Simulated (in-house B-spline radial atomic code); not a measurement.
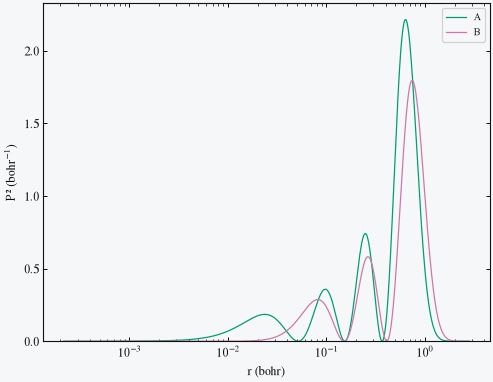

System: the Np¹⁷⁺ ion, configuration [Xe] 4f14 5d8 (open shells shared over both j by 2j + 1). Level of theory: Dirac-Hartree-Fock, average of configuration, Fermi nucleus, basis-set limit. Computed with an in-house B-spline radial code.

The plot shows the radial probability densities P² (large components) of 5p1/2 and 5d3/2.

Which curve belongs to which orbital?

Answer. A is 5p1/2; B is 5d3/2. 5p1/2: outer maximum at 0.635 bohr, ⟨r⟩ = 0.667 bohr, 3 nodes, eigenvalue −593.7 eV; 5d3/2: outer maximum at 0.742 bohr, ⟨r⟩ = 0.788 bohr, 2 nodes, eigenvalue −421.5 eV.

A run of the calculation behind this took 1.1 s of wall time on one thread (processor not recorded).
